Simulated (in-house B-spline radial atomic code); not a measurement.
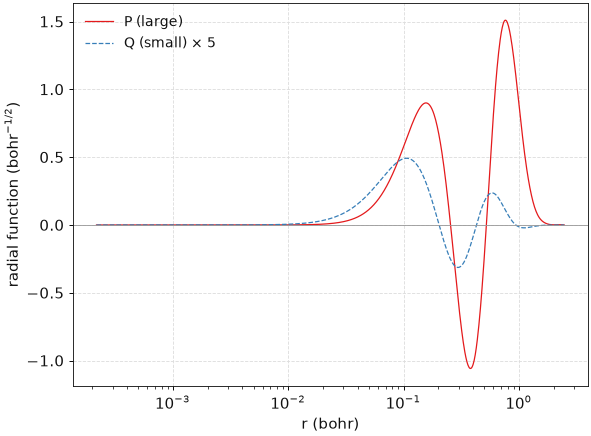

U⁶⁵⁺ (Z = 92, 27 electrons); electrons: [Ar] 3d8 6f1 (open shells shared over both j by 2j + 1). Level of theory: Dirac-Hartree-Fock, average of configuration, Fermi nucleus, basis-set limit. Computed with an in-house B-spline radial code.

```
Z = 92
electrons = 27.0
configuration = [Ar] 3d8 6f1
hamiltonian = dirac
method = hf
spin_polarised = False
nucleus = fermi
rms_radius = 5.8571
mass_number = 238
atomic_mass = 238.050786936
speed_of_light = 137.035999084
```

The plot shows the large and small radial components of one occupied spinor.

> Which spinor (n, l, j) is it?

It is 6f5/2. The spinor has κ = 3: the large component has l = 3 and 2 radial nodes (r = 0.256 and 0.522 bohr), the small one has l = 2. The small component carries 0.17 % of the norm; ⟨r⟩ = 0.701 bohr and the eigenvalue is −1697 eV. The nodes of P give n − l − 1 and its extent picks the shell; Q has as many nodes as P for κ < 0 and one more for κ > 0.

The run behind this took 0.57 s on one thread (processor not recorded).
